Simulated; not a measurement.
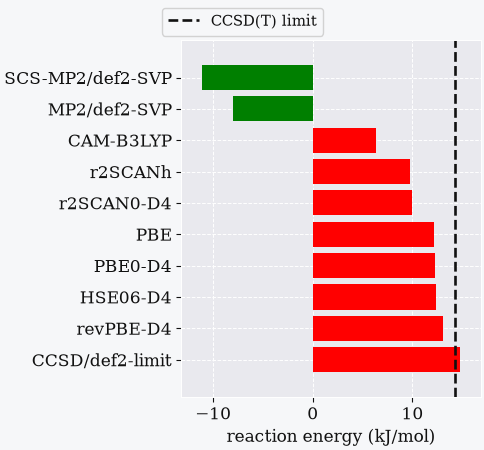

Electronic reaction energy of C₂H₈BFSi (BC[SiH2]CF) + CH₄OS (OCS) → C₂H₅FOS (FCOCS) + CH₇BSi (BC[SiH3]) (SMILES in brackets) at several levels (functionals in def2-TZVPP unless a basis is named), isolated molecules at PBE0-D4 triple-zeta geometries, minima by their frequencies, no zero-point or thermal terms. The line is frozen-core CCSD(T) at the basis limit (MP2 extrapolated from triple and quadruple zeta, plus CCSD(T) less MP2 in a smaller set). No dispersion term is added to CAM-B3LYP, r2SCANh and PBE. The distance of SCS-MP2/def2-SVP and MP2/def2-SVP to the limit includes basis error. The limit lies 6.3 kJ/mol from CCSD(T)/def2-TZVPP, so the line itself is uncertain by a part of that.

Which level comes closest to the line (CCSD(T) limit), and which misses most?

Closest CCSD/def2-limit (14.8 kJ/mol), against 14.3 kJ/mol; farthest SCS-MP2/def2-SVP (−11.1 kJ/mol).

Give the values.

```
           level  kJ/mol  less CCSD(T) limit
SCS-MP2/def2-SVP   −11.1               −25.4
    MP2/def2-SVP    −8.0               −22.3
       CAM-B3LYP     6.4                −7.9
         r2SCANh     9.8                −4.5
      r2SCAN0-D4    10.0                −4.3
             PBE    12.2                −2.1
         PBE0-D4    12.3                −1.9
        HSE06-D4    12.4                −1.9
       revPBE-D4    13.0                −1.2
 CCSD/def2-limit    14.8                 0.5
   CCSD(T) limit    14.3                 0.0
```

Known limits of this run: one conformer of each flexible molecule.
